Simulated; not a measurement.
**Single-point calculation of Al**

System: Al (Fm-3m, 1 atom in the cell).
Method: DFT, LDA, all-electron LAPW.

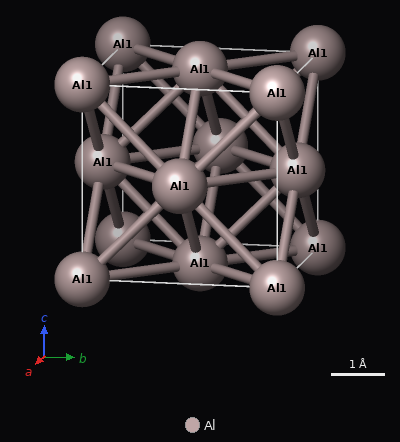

**Figure 1.** The structure as given in the input (ball-and-stick view of the cell 4 times as large as that of the calculation, set on its symmetry axes, seen slightly off an axis; atoms are numbered from 1 in the order of the input). Near neighbours in the crystal (not all of them lie inside the picture): Al has 12 Al at 2.70 Å.

Input file:
```yaml
crystal:
  lattice:
    - [0.0, 1.9086899037, 1.9086899037]
    - [1.9086899037, 0.0, 1.9086899037]
    - [1.9086899037, 1.9086899037, 0.0]
  atoms:
    - { symbol: Al, position: [0.0, 0.0, 0.0] }
kpoints:
  mp_grid: { grid: [18, 18, 18] }
scf:
  occupations: { method: fermi_dirac, width: 0.05 }
  max_iter: [1, 2]
hamiltonian:
  xc: lda
  pseudopotentials: { kind: all_electron, lapw: { basis_error: 0.001 } }
output:
  forces: true
  stress: true
  eigenvalues: true
  populations: true
```

Command:
```bash
dft run input.yaml --threads 1 --pin off --max-ram 2048MiB --backend cpu --events-out ev --progress --plain --runs-dir out
```

Output:
```
Error: YAML parse error: error: line 12 column 13: expected string scalar
  --> <input>:12:13
   |
10 | scf:
11 |   occupations: { method: fermi_dirac, width: 0.05 }
12 |   max_iter: [1, 2]
   |             ^ expected string scalar
13 | hamiltonian:
14 |   xc: lda
   |
```

Outcome:

```json
{"quantity": "outcome", "value": "refused by the program"}
{"quantity": "space group (tolerance 0.01 Å)", "value": "Fm-3m (225)"}
{"quantity": "hardware", "value": "1 thread of Arm Neoverse V1, 112 GiB of memory available, shared host"}
```

What went wrong:

This input holds a deliberate fault: a value of the wrong type. The program refused the input: “YAML parse error: error: line 12 column 13: expected string scalar --> <input>:12:13 | 10 | scf: 11 | occupations: { method: fermi_dirac, width: 0.05 } 12 | max_iter: [1, 2] | ^ expected string scalar 13 | hamiltonian: 14 | xc: lda |”

The run behind this lasted 0.02 s of wall time on one thread of Arm Neoverse V1. The machine was shared with other jobs. The program was a development build.
